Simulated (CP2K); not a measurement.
# Ethylene carbonate: O 1s absorption

The O K edge of one free molecule of ethylene carbonate (C₃H₄O₃), computed by linear-response time-dependent DFT in CP2K (PBE with 45 % exact exchange, aug-cc-pVDZ basis) at a relaxed geometry; the core level is corrected by the GW2X method. Each line is drawn as a Gaussian of 0.6 eV full width. Dashed lines mark the ionisation thresholds.

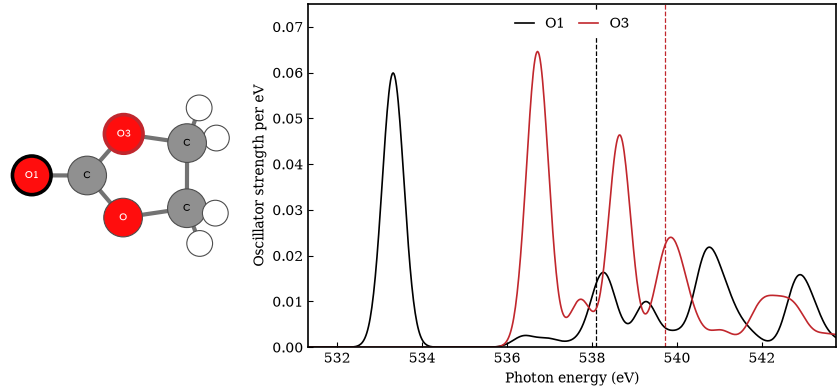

The first maxima lie at 533.3 eV for O1 (bonded to C) and 536.7 eV for O3 (bonded to two C). The level of O3 is the deepest: its ionisation energy, 539.7 eV, exceeds that of O1 by 1.6 eV. O3 stands for two atoms with the same bonds; the curves are for one atom. Vibrations and relativity are left out; lines and thresholds can be off by up to about 3 eV. Above the threshold the continuum is cut into single lines by the finite basis, so their positions mean little.

Cost of the run (CP2K, core-level spectrum, PBEh(45%), all-electron, C3H4O3, 10 atoms, basis aug-cc-pVDZ): 26 s of wall time on 2 threads of Arm Neoverse V1, shared host.
